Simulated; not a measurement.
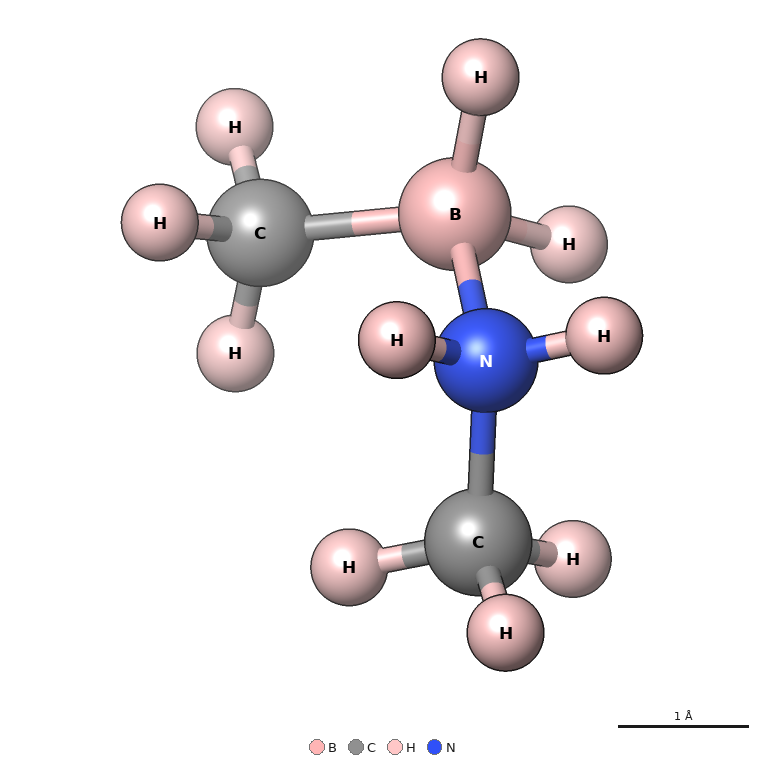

Atoms fade into the background with distance from the viewer. The computed structure is the end point of a PBE0-D4/def2-TZVP optimisation. Masses are those of the most abundant isotopes; constants are for the rigid equilibrium geometry.

**Classify the rotor and give the rotational constants (MHz).**

An asymmetric top (C1): A = 12563, B = 4576, C = 3896 MHz. Ray's parameter κ is −0.84, nearer the prolate limit.

The PBE0-D4/def2-TZVP run behind this (14 atoms in its input) took 98 s of wall time on 4 threads of Intel Xeon at 2.5 GHz. The host was shared, and the program was a development build.
